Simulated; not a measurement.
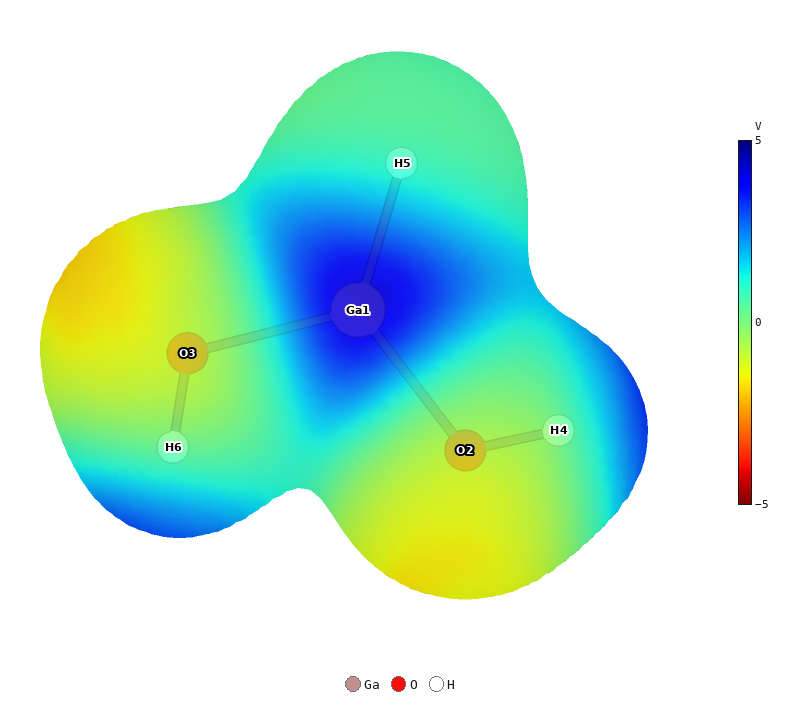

*GaH3O2 (SMILES [OH][GaH][OH]). The electrostatic potential painted on the density surface at 0.004 e/bohr³, seen across its widest extent; the colour scale runs from red (negative) to blue (positive).*

Geometry: PBE0-D4/def2-SVP.

Method: isolated molecule in a Gaussian basis; Kohn-Sham density functional theory, functional PBE0.

The calculation's input:

```
crystal:
  periodic: [false, false, false]
  atoms:
    - {symbol: Ga, position_ang: [-0.168637, -0.428973, -1.365582]}
    - {symbol: O, position_ang: [-1.334234, -0.654779, -2.697364]}
    - {symbol: O, position_ang: [1.516280, -0.674238, -1.868555]}
    - {symbol: H, position_ang: [-2.257628, -0.529005, -2.458631]}
    - {symbol: H, position_ang: [-0.514687, -0.057914, 0.099088]}
    - {symbol: H, position_ang: [1.606477, -0.900531, -2.800574]}
basis:
  gaussian:
    orbitals: def2-TZVPD
hamiltonian:
  xc: pbe0
output:
  forces: true
  orbitals: {seedname: orbitals}
```

Run with:

```sh
dft run input.yaml --threads 2 --pin off --max-ram 5220MiB --events-out events.jsonl --progress --plain --runs-dir runs
```

Question: Which sites attract a positive test charge, and which a negative one?

Answer: A positive charge is drawn to the negative regions and a negative charge to the positive ones. The most negative region (about −1.9 V) lies over O3, the most positive (about +4.1 V) over Ga1. O3 is a likely acceptor of a hydrogen bond.

Run time: the run behind this (6 atoms in its input) needed 5.4 s of wall time on 2 threads of Arm Neoverse V1. The host was shared, and the program was a development build.
